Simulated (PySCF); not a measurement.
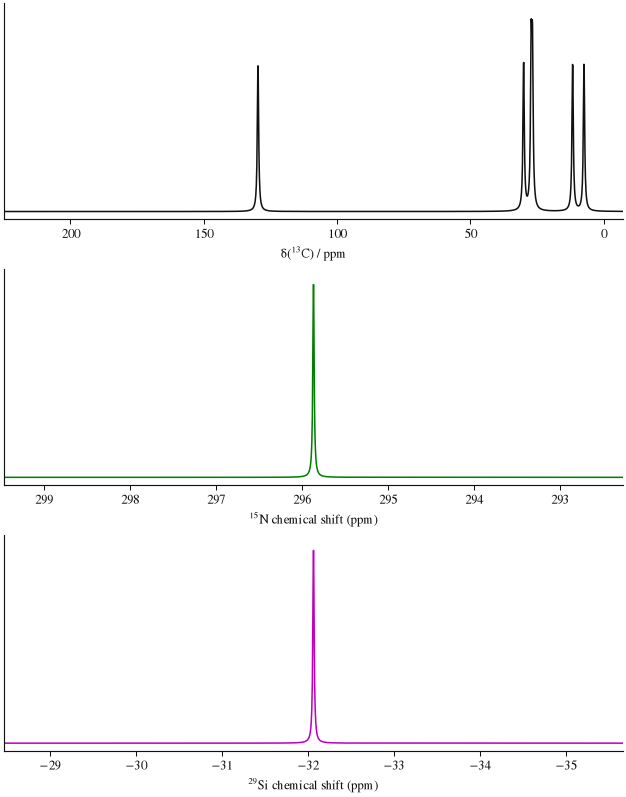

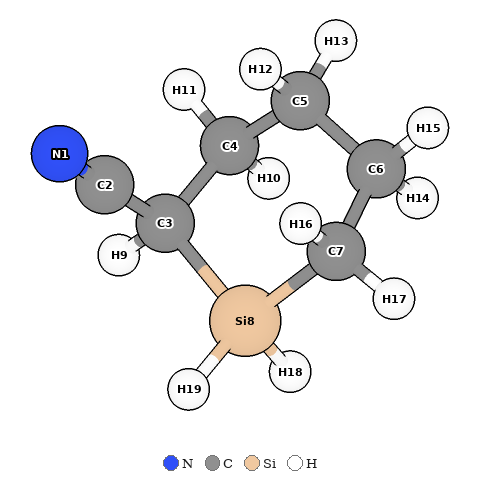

Spectrum and numbered structure of C₆H₁₁NSi, SMILES N#C[C@H]1CCCC[SiH2]1. GIAO shifts, PBE0/pcSseg-1 (IEF-PCM benzene) with PySCF, at a PBE0-D3(BJ)/def2-SVP geometry (no frequency check), against TMS for ¹³C, NH₃ for ¹⁵N and TMS for ²⁹Si computed at the same level (¹⁵N: a single molecule, while the usual scales start at liquid NH₃ or nitromethane; multiply bonded nitrogen can come out tens of ppm too deshielded). fully decoupled, line heights follow the number of nuclei, widths are arbitrary (no quadrupolar broadening); values of one conformer, averaged over methyl-type rotors and exact or near symmetry; other conformers aren't averaged in.

Which ¹³C nuclei are the least shielded, and which the most?

Least shielded: C2 at 129.6 ppm. Most shielded: C7 at 7.3 ppm.

Where does the ¹⁵N line lie?

At 295.9 ppm (N1).

Where does the ²⁹Si line lie?

At −32.1 ppm (Si8).

Run time: the PBE0/pcSseg-1 NMR shielding run behind this (19 atoms in its input) took 25 s on one thread of Intel Xeon 6975P-C, with a peak memory of 1 GiB. The host was shared with other jobs.
